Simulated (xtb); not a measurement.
**triplet CH3F2Ga, run twice**

Aim: energy and gradient of triplet CH3F2Ga at GFN2-xTB (ddCOSMO acetone).

Program for the calculation: xtb 6.7.1.

2 further runs of the same task are left out: 1 that didn't finish, 1 set aside as unsound or not needed.

## 1. The structure to begin with

CH3F2Ga has 7 atoms, charge 0, and is taken as a triplet. SMILES of the parent species: `F[CH](F)[GaH2]`. Geometry: a GFN2-xTB relaxation, a rough one for these elements and not checked as a minimum. That shape belongs to the parent species and isn't relaxed for this state.

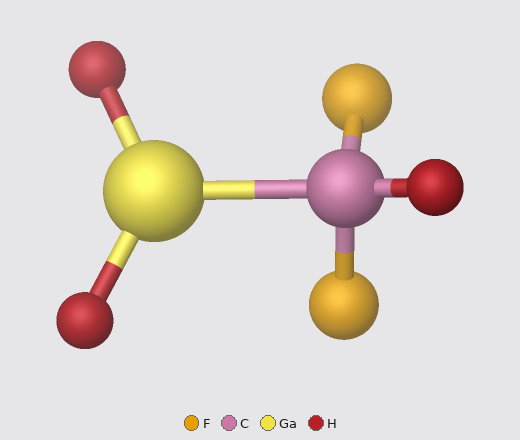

The structure, seen from a chosen angle (fluorine amber, carbon pink, gallium yellow, hydrogen red).

## 2. First attempt

.CHRG reads:

```
0
```

.UHF reads:

```
2
```

xtb.inp reads:

```
$scc
   maxiterations=100
$end
```

struc.xyz reads:

```xyz
8
start
F     -0.399310    -0.881760     1.161170
C      0.723530    -0.215170     0.604170
F      1.097520    -1.072220    -0.435170
Ga    -0.632520     0.692860    -0.606210
H      1.513520    -0.262370     1.360120
H     -1.963620     1.179770     0.046070
H     -0.339130     0.558900    -2.130150
```

Command:

```console
$ xtb struc.xyz --gfn2 --cosmo acetone --input xtb.inp --json --norestart --grad > out.txt 2> xtb.err
```

Log:

```text
* xtb version 6.7.1
########################################################################
[ERROR] Program stopped due to fatal error
-2- reading geometry input 'struc.xyz' failed
-1- Error: Atom number missmatch in xyz file
 --> struc.xyz:1:1
  |
1 | 8
  | ^ found 7 atoms in input
  |
########################################################################
```

Standard error:

```text
ERROR STOP
Error termination. Backtrace:
abnormal termination of xtb
```

Wall time 0.022 s (1 thread of Arm Neoverse V1, shared host).

## 3. Reading the log

The program refused the input.

The telling line is `1- Error: Atom number missmatch in xyz file`. What is wrong: an atom count or index doesn't match the structure.

## 4. Try two

.CHRG is that of step 2.

.UHF is that of step 2.

in.coord reads:

```
$coord angs
    -0.3993100    -0.8817600     1.1611700  F
     0.7235300    -0.2151700     0.6041700  C
     1.0975200    -1.0722200    -0.4351700  F
    -0.6325200     0.6928600    -0.6062100  Ga
     1.5135200    -0.2623700     1.3601200  H
    -1.9636200     1.1797700     0.0460700  H
    -0.3391300     0.5589000    -2.1301500  H
$end
```

Command:

```console
$ xtb in.coord --json --norestart --grad --cosmo acetone --gfn 2 > in.out 2> xtb.err
```

Log:

```text
* xtb version 6.7.1
[...]
      * Solvation model:               COSMO
        Solvent                        acetone
[...]
        Solvent mass                       5.8080E+01 g/mol
[...]
          :  # basis functions                  25          :
[...]
          :  # electrons                        24          :
[...]
          :  Hamiltonian                  GFN2-xTB          :
[...]
          :  net charge                          0          :
          :  unpaired electrons                  2          :
[...]
   *** convergence criteria satisfied after 18 iterations ***
[...]
         ::                     SUMMARY                     ::
         :::::::::::::::::::::::::::::::::::::::::::::::::::::
         :: total energy             -14.124943776543 Eh    ::
         :: w/o Gsasa/hb/shift       -14.111234837660 Eh    ::
         :: gradient norm              0.108373369010 Eh/a0 ::
         :: HOMO-LUMO gap              1.341016810747 eV    ::
         ::.................................................::
         :: SCC energy               -14.165588803459 Eh    ::
         :: -> isotropic ES            0.019610355232 Eh    ::
         :: -> anisotropic ES          0.000844438050 Eh    ::
         :: -> anisotropic XC         -0.003276888320 Eh    ::
         :: -> dispersion             -0.002781063135 Eh    ::
         :: -> Gsolv                  -0.017070142160 Eh    ::
         ::    -> Gelec               -0.003361203278 Eh    ::
         ::    -> Gsasa               -0.013708938883 Eh    ::
         ::    -> Ghb                  0.000000000000 Eh    ::
         ::    -> Gshift               0.000000000000 Eh    ::
[...]
        13        1.0000           -0.2380565              -6.4778 (HOMO)
        14                         -0.1887750              -5.1368 (LUMO)
[...]
     #   Z          covCN         q      C6AA      α(0)
     1   9          1.089    -0.158    10.797     3.883
     2   6          3.340     0.188    21.807     7.386
     3   9          0.976    -0.157    10.789     3.881
     4  31          3.161     0.034   217.910    33.104
     5   1          0.924     0.133     1.511     1.922
     6   1          0.903    -0.016     3.349     2.863
     7   1          0.904    -0.025     3.542     2.944
[...]
molecular dipole:
                 x           y           z       tot (Debye)
 q only:        0.465       0.421       0.401
   full:        0.264      -0.119       0.412       1.280
molecular quadrupole (traceless):
[...]
          | TOTAL ENERGY              -14.124943776543 Eh   |
          | GRADIENT NORM               0.108373369010 Eh/α |
          | HOMO-LUMO GAP               1.341016810747 eV   |
           -------------------------------------------------
[...]
```

Standard error:

```text
normal termination of xtb
```

Wall time 0.083 s (1 thread of Arm Neoverse V1, shared host).

## 5. Summary of results

Level: GFN2-xTB (ddCOSMO acetone).

| quantity | value |
| --- | --- |
| total energy | -14.12494 Eh |
| dipole moment | 1.28 D |
| HOMO energy (partly filled) | -6.48 eV |
| LUMO energy | -5.14 eV |
| dispersion energy | -7.30 kJ/mol |
| solvent term in the energy | -44.8 kJ/mol |
| largest force on an atom | 3.369 eV/Å |
| mean polarisability (D4 model) | 56.0 bohr³ |

**Reading.** Mulliken charges run from -0.16 on F1 to +0.19 on C2.
